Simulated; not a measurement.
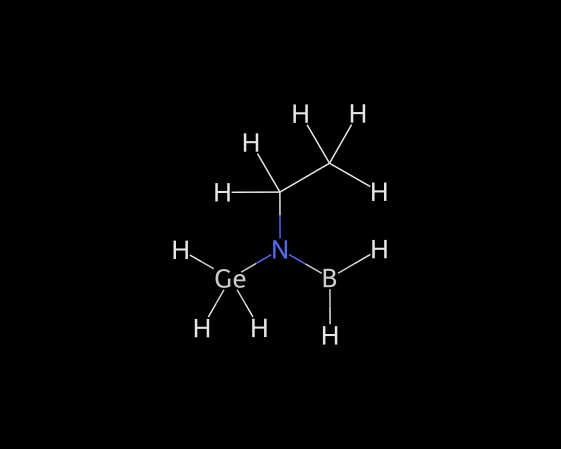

Simulated data, not a measurement (program: the program).

Skeletal drawing of a molecule.

Q: Give its SMILES.

A: B[N]([GeH3])CC

Q: What is the molecular formula?

A: C2H10BGeN.

Q: An optimisation with PBE0-D4/def2-TZVP gave a structure of which point group?

A: C1. Other conformers may differ.

Cost: the PBE0-D4/def2-TZVP relaxation behind this (15 atoms in its input) took 23 s on one NVIDIA H100 GPU, with 2 threads of AMD EPYC 7R13. The host and GPU were shared, and the program was a development build.
